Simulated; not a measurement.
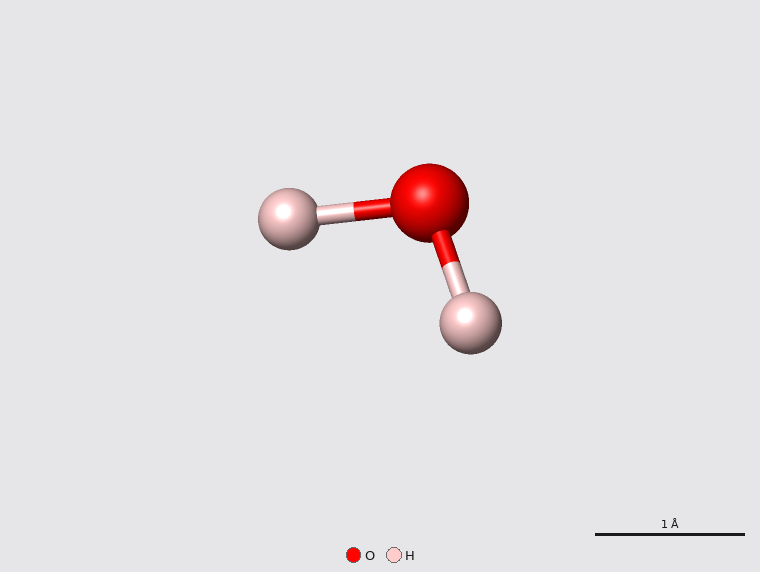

The picture shows a molecular structure as a ball-and-stick model. Every bond is drawn as one stick, whatever its order.

> Give the formula.

H2O, 3 atoms: 2 hydrogen and 1 oxygen.

> Give the symmetry (Schoenflies symbol).

C2v.

> How many bonds of each kind are drawn?

2 O–H. Sticks follow a distance rule.

More results for the same structure follow; atom numbers are the same in all pictures, views and colours differ. Computed geometry: PBE0-D4/def2-TZVP optimisation.

## Electronic properties

Method: CCSD(T)/CBS estimate, frozen core: CCSD(T) correlation extrapolated from def2-TZVPP and def2-QZVPP.

> Give the T1 diagnostic at this level.

0.008.

## Charges

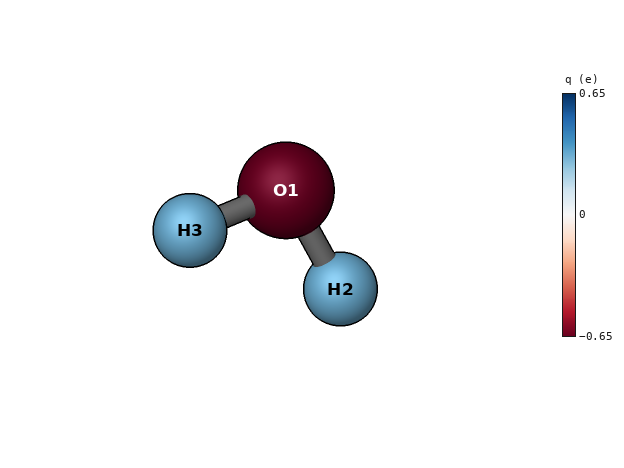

Atoms are coloured by their Mulliken charges. Properties computed with RKS PBE0-D4/def2-TZVP.

Give the Mulliken charges atom by atom.

```csv
atom,value (e)
O1,−0.65
H2,0.32
H3,0.32
```

## Vibrations

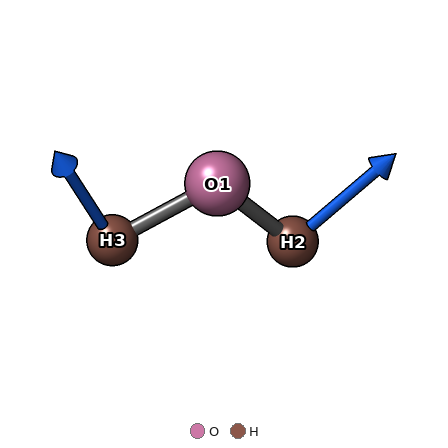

The arrows show one normal mode. Harmonic vibrations computed with RKS PBE0-D4/def2-TZVP at a stationary point of the same level.

> Describe the motion.

Mostly H–O–H bending.

> At what wavenumber does it lie?

1623 cm⁻¹; it is mode 1 of 3 counted from the lowest.

Mulliken values depend strongly on the basis set and can even reverse the polarity of a bond.

Wall times with 3 atoms in the input, where recorded: PBE0-D4/def2-TZVP relaxation, 1.1 s; PBE0-D4/def2-TZVP vibrational analysis, 1.1 s. They ran on 2 threads of Intel Xeon Platinum 8259CL. Launch command: `dft run in.yaml --threads 2 --pin off --events-out ev --progress --plain --max-ram 4352MiB`. The times give a sense of scale, and aren't a controlled comparison. The hosts were shared with other jobs. The program was a development build.
